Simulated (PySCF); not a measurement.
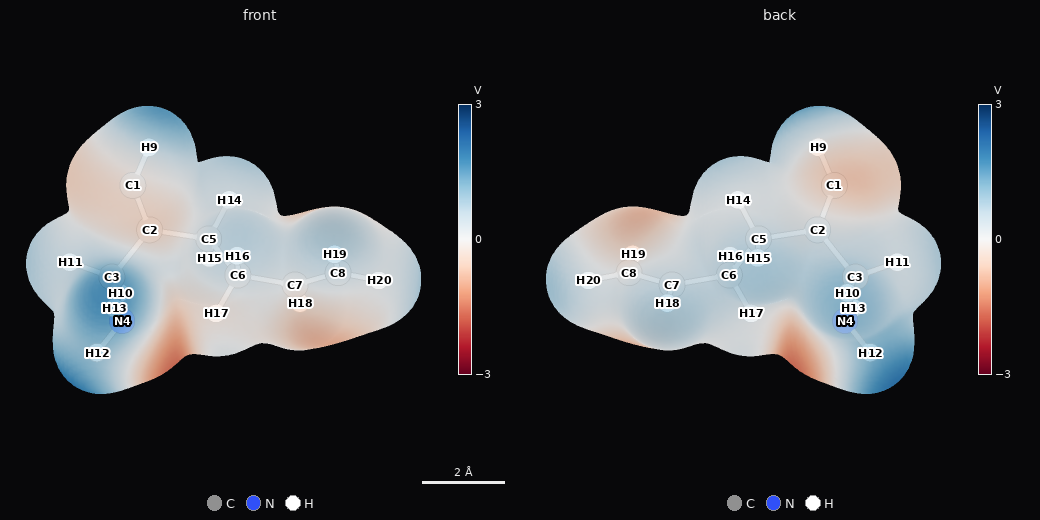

C7H12N (SMILES [H]/[C]=C(/CN)CCC=C) (doublet). The electrostatic potential painted on the density surface at 0.004 e/bohr³, seen from the front and from behind; the colour scale runs from red (negative) to blue (positive).

Geometry: GFN2-xTB.

Theory: UKS B3LYP, pcH-1 on C H N, non-relativistic, mean-field spin-orbit, GIAO (PySCF).

```yaml
atoms:
  - { symbol: C, position_ang: [1.7743, -1.4286, 1.3235] }
  - { symbol: C, position_ang: [1.3848, -0.7543, 0.2901] }
  - { symbol: C, position_ang: [2.2760, 0.2671, -0.3877] }
  - { symbol: N, position_ang: [1.8232, 1.6207, -0.0801] }
  - { symbol: C, position_ang: [-0.0075, -0.9115, -0.3202] }
  - { symbol: C, position_ang: [-0.9232, 0.2473, 0.0866] }
  - { symbol: C, position_ang: [-2.2671, 0.1032, -0.5500] }
  - { symbol: C, position_ang: [-3.4063, 0.0296, 0.1125] }
  - { symbol: H, position_ang: [1.3915, -2.1744, 1.9799] }
  - { symbol: H, position_ang: [2.2132, 0.1394, -1.4731] }
  - { symbol: H, position_ang: [3.3171, 0.0822, -0.0787] }
  - { symbol: H, position_ang: [2.4192, 2.2997, -0.5423] }
  - { symbol: H, position_ang: [1.8873, 1.7813, 0.9203] }
  - { symbol: H, position_ang: [-0.4437, -1.8553, 0.0117] }
  - { symbol: H, position_ang: [0.0941, -0.9386, -1.4068] }
  - { symbol: H, position_ang: [-1.0246, 0.2660, 1.1731] }
  - { symbol: H, position_ang: [-0.4563, 1.1821, -0.2328] }
  - { symbol: H, position_ang: [-2.2628, 0.0485, -1.6315] }
  - { symbol: H, position_ang: [-3.4391, 0.0792, 1.1890] }
  - { symbol: H, position_ang: [-4.3551, -0.0730, -0.3868] }
```

**Where is the surface potential most negative and most positive?**

The most negative region (about −1.5 V, or −35 kcal/mol for a unit charge) lies over N4, the most positive (about +2.0 V, or +46 kcal/mol for a unit charge) over H12. N4 is a likely acceptor of a hydrogen bond.

The PySCF run behind this (20 atoms in its input) needed 1.8 min of wall time on one thread of Arm Neoverse V1, with a peak memory of 1.1 GiB. The host was shared with other jobs, which can slow a run.
